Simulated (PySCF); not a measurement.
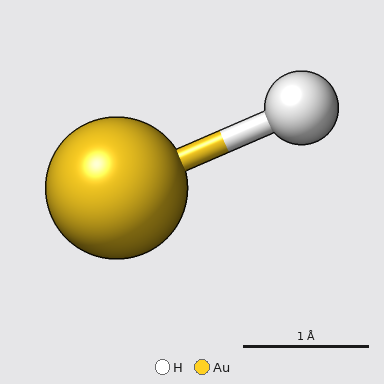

A diatomic species, drawn at its BLYP/jorge-DZP bond length. The species is neutral and a spin singlet. Program: PySCF 2.14.0; non-relativistic.

Give the equilibrium distance, the harmonic wavenumber and the dissociation energy to ground-configuration atoms with BLYP/jorge-DZP; SCS-MP2/jorge-DZP.

The species is AuH.

```
            level  r_e (Å)  ω_e (cm⁻¹)  D_e (eV)
   BLYP/jorge-DZP    1.615        1878      2.98
SCS-MP2/jorge-DZP    1.611        1906      2.43
```
